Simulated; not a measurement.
# Into the barrier: Au/LiF/Al

The density of states of Au/LiF/Al, layer by layer along the current (PBE). Dotted lines bound the barrier, the dashed one is the Fermi level; the scale's end colour stands for higher values too. The parts are Au fcc (001), LiF rock salt (001) and Al fcc (001). To fit on one net, parts of the stack are strained in the plane by up to 1.9 %. Spin–orbit coupling is left out. The stack stands between vacuum, so its outermost layers are free surfaces.

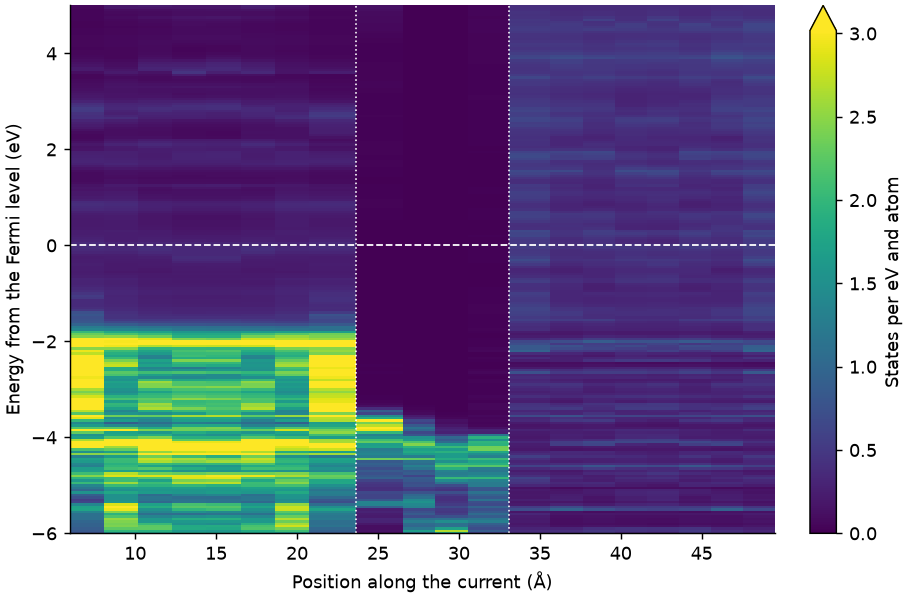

Within 0.15 eV of the Fermi level the layers inside the left electrode have about 0.31 states per eV and atom and those inside the right one about 0.41; the barrier's first layer has 0.0094 (F/Li), its last one 0.012 (F/Li), and those between them about 0.00037. States of a metal reach a little way into an insulator beside it; here few of them are left in the middle.

Unless a measurement is named, the values are calculated.

Measured cost: 2.2 min on 4 threads of Arm Neoverse V1, shared host (SCF, transmission and DOS, PBE, LiAl2Au2F, 24 atoms, k-mesh 10×10×1, cutoff 420 eV).
